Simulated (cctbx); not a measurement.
# Bonding in the diffraction of MgPd

MgPd, cubic, space group Pm3̄m (No. 221), a = 3.193 Å. Static structure factors of the conventional cell, from a PBE density from GPAW (a 450 eV cutoff and 7 × 7 × 7 k-points), are set against those of free spherical atoms at the same places. The cell and the atoms were relaxed with PBE first. The right panel gives the relative changes of the structure factors for X-rays and for electrons, without the weakest reflections.

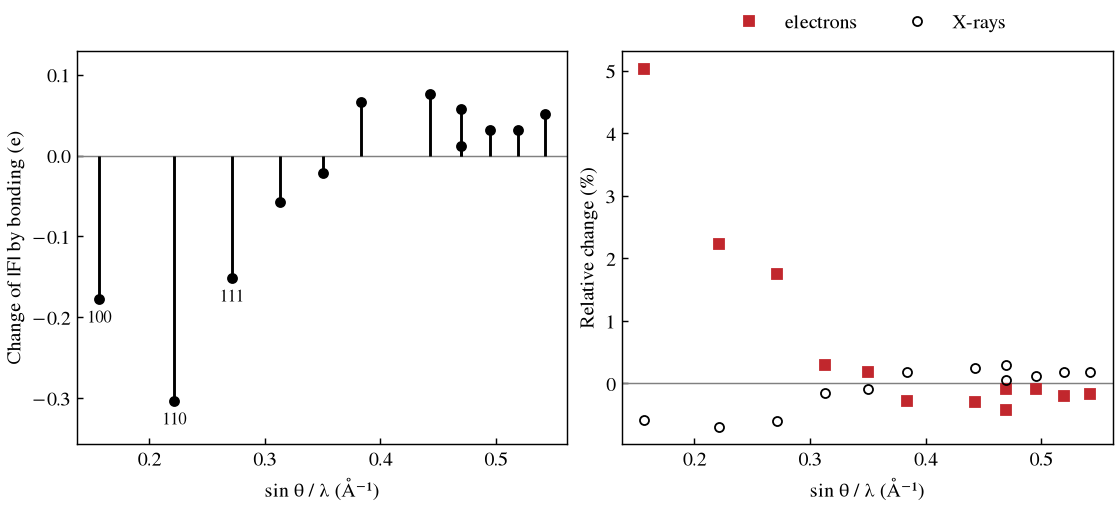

Among the reflections shown the largest change is on 110: |F| goes from 44.35 to 44.04 e, a change of −0.7 %. Past 0.35 Å⁻¹ no reflection shown changes by more than 0.08 e. Bonding rearranges the outer electrons, which are spread out and therefore scatter to small angles alone. Electrons feel the nuclei and the electrons together, and at low angles the two nearly cancel, so the same change of density weighs more: for electrons the structure factor of 100 changes by 5.0 %, for X-rays by −0.6 %.

| reflection | d (Å) | free atoms (e) | crystal (e) | change (e) |
| --- | --- | --- | --- | --- |
| 100 | 3.193 | 30.45 | 30.28 | −0.178 |
| 110 | 2.257 | 44.35 | 44.04 | −0.304 |
| 111 | 1.843 | 25.28 | 25.13 | −0.152 |
| 200 | 1.596 | 38.11 | 38.05 | −0.058 |
| 210 | 1.428 | 22.32 | 22.30 | −0.021 |
| 211 | 1.303 | 34.04 | 34.10 | 0.066 |
| 220 | 1.129 | 31.10 | 31.18 | 0.076 |
| 221 | 1.064 | 19.21 | 19.27 | 0.058 |

Whether MgPd takes this structure at room conditions isn't tested here.

Values given without a source come from calculations.

Measured cost of this study's runs, whether or not they are used above (MgPd), all on 1 thread of Intel Xeon at 2.80GHz (Skylake/Cascade Lake), shared host:

| program | run | level | atoms | k-mesh | cutoff | wall time |
| --- | --- | --- | --- | --- | --- | --- |
| GPAW | SCF and density | PBE | 2 | 7×7×7 | 450 eV | 11 s |
| cctbx | structure factors | – | – | – | – | 0.36 s |

Each time is that of one step. Some steps read the files of earlier runs, which need not all be listed here.
